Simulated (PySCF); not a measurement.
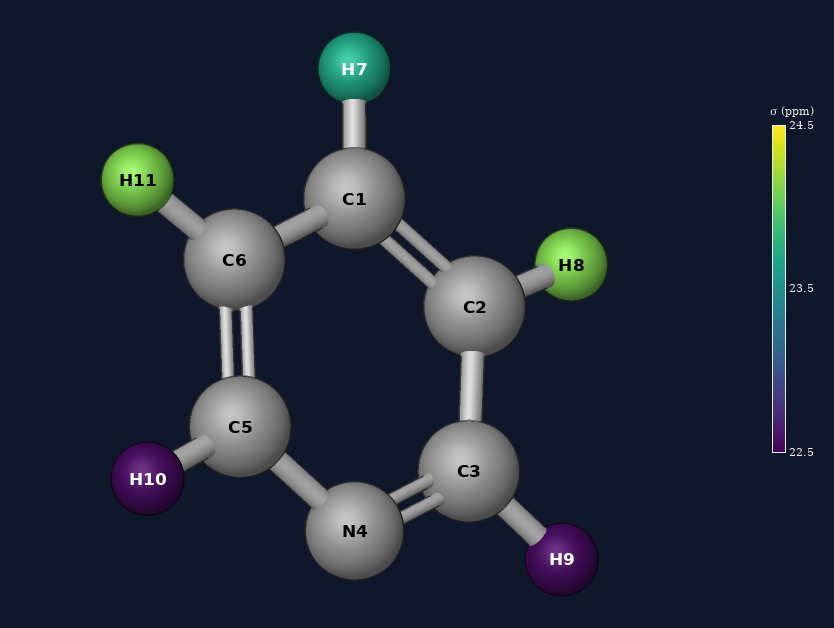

Atoms are coloured by their isotropic NMR shieldings (H only, the others grey). Computed geometry: PBE0-D3(BJ)/def2-SVP optimisation. No frequency run is at hand to confirm it as a minimum. Level of theory: GIAO KT2/pcSseg-2 NMR shielding, non-relativistic, gas phase (PySCF 2.14.0).

Which H atom is the most shielded (lowest chemical shift)?

H8, H11 (24.11 to 24.12 ppm).

Which H atom is the least shielded (highest chemical shift)?

H9, H10 (22.56 to 22.57 ppm).

How wide is the range of H shifts?

1.56 ppm.

List the isotropic NMR shieldings of the H atoms.

```tsv
atom	σ (ppm)
H7	23.69
H8	24.12
H9	22.56
H10	22.57
H11	24.11
```

Time and hardware: the KT2/pcSseg-2 NMR shielding run behind this (11 atoms in its input) needed 57 s of wall time on one thread (processor not recorded).
